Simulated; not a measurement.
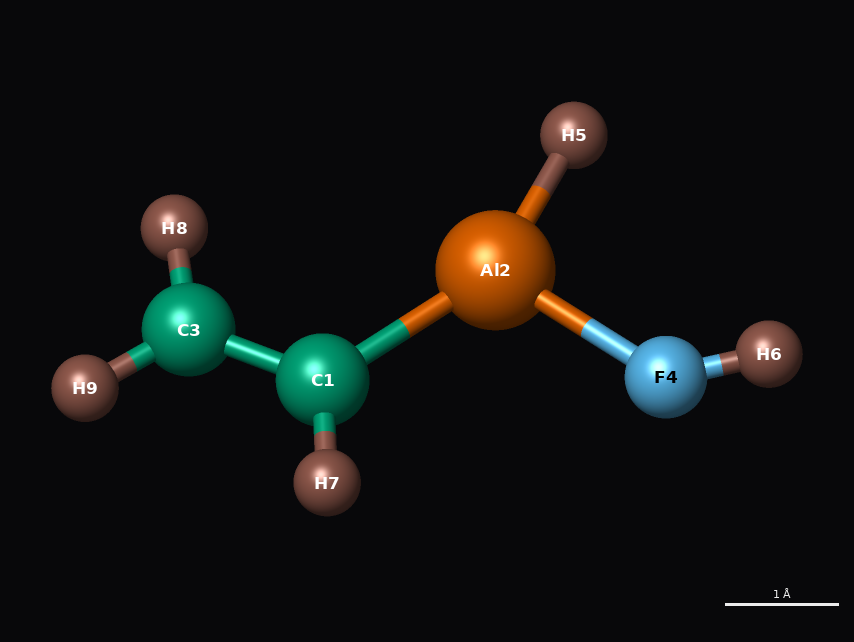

The view is orthographic, and the bar gives the scale. Charge +1, singlet. The geometry was computed by an optimisation with PBE0-D4/def2-TZVP. No frequency run is at hand to confirm it as a minimum.

Write Cartesian coordinates in Å in the frame of the picture: x to the right, y up, z towards the viewer, origin at the mean of the atomic positions.

```xyz
9
C2H5AlF
C   -0.69  -0.47   0.23
Al   0.85   0.51  -0.24
C   -1.88  -0.02  -0.18
F    2.36  -0.44   0.52
H    1.55   1.71  -0.95
H    3.28  -0.24   0.48
H   -0.65  -1.38   0.83
H   -2.01   0.88  -0.77
H   -2.80  -0.54   0.07
```

The PBE0-D4/def2-TZVP run behind this (9 atoms in its input) took 25 s (wall time) on 2 threads of Arm Neoverse V2. The host was shared, and the program was a development build.
